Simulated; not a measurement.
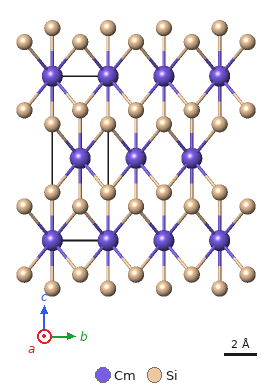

Starting structure of a crystal of CmSi2 (built on the MoSi2 type) (coarse preliminary run). A ball-and-stick model of the conventional cell (2 times the calculation's cell), repeated 1 × 3 × 1 with one cell outlined, seen along the a axis. Lengths and directions refer to the drawn axes.

Case: volume 21.056 Å^3/atom.

These are results of an electronic-structure code, DFT PBE, scalar-relativistic, plane waves, PAW, not measurements.

The input:
```yaml
crystal:
  lattice:
    - [-1.750065046, 1.750065046, 5.1562166882]
    - [1.750065046, -1.750065046, 5.1562166882]
    - [1.750065046, 1.750065046, -5.1562166882]
  atoms:
    - { symbol: Cm, position: [0.0, 0.0, 0.0], spin: 7.55 }
    - { symbol: Si, position: [0.2924447389, 0.2924447389, 0.0] }
    - { symbol: Si, position: [0.7075552611, 0.7075552611, 0.0] }
basis:
  ecutwfc: 420
  ecutrho_ratio: 4
kpoints:
  mp_grid: { grid: [8, 8, 8] }
hamiltonian:
  xc: pbe
scf:
  occupations: { method: gaussian, width: 0.05 }
output:
  forces: true
  stress: true
  eigenvalues: true
  populations: true
magnetization:
  spin_polarized: true
relax:
  f_tol: 0.04
  max_steps: 40
  cell: { stress_tol: 0.4, fix: [volume] }
```

> Where does the relaxation end?

The largest moves relative to the cell, 0.011 Å, are those of Si2 and Si3. Si2 goes along +c. Cm stays in place. The drawn cell changes at constant volume: a = b 3.500 → 3.492 Å (−0.2 %), c 10.312 → 10.362 Å (+0.5 %). Some distances before and after: Cm1–Si2 3.016 → 3.042 Å, Cm1–Si2 (another image) 3.272 → 3.267 Å. The space group stays I4/mmm (No. 139). The energy falls by 0.8 meV per atom in 2 accepted moves (3 points after the start). The largest force component goes from 0.11 to 0.0046 eV/Å. The pressure goes from −5.56 to −5.73 GPa. The SCF was repeated once at an unchanged geometry on a basis and grid sized afresh for the cell, which shifted the energy by less than 0.05 meV per atom at most. The run may lie on a higher electronic state than the lowest, so the end point isn't shown to be the ground-state structure. The run took of the order of 50 core-seconds on a shared host.

The structure at the end:

```
CELL_PARAMETERS angstrom
-1.74584 1.74584 5.18122
1.74584 -1.74584 5.18122
1.74584 1.74584 -5.18122
ATOMIC_POSITIONS crystal
Cm 0.00000 0.00000 0.00000
Si 0.29352 0.29352 0.00000
Si 0.70648 0.70648 0.00000
```
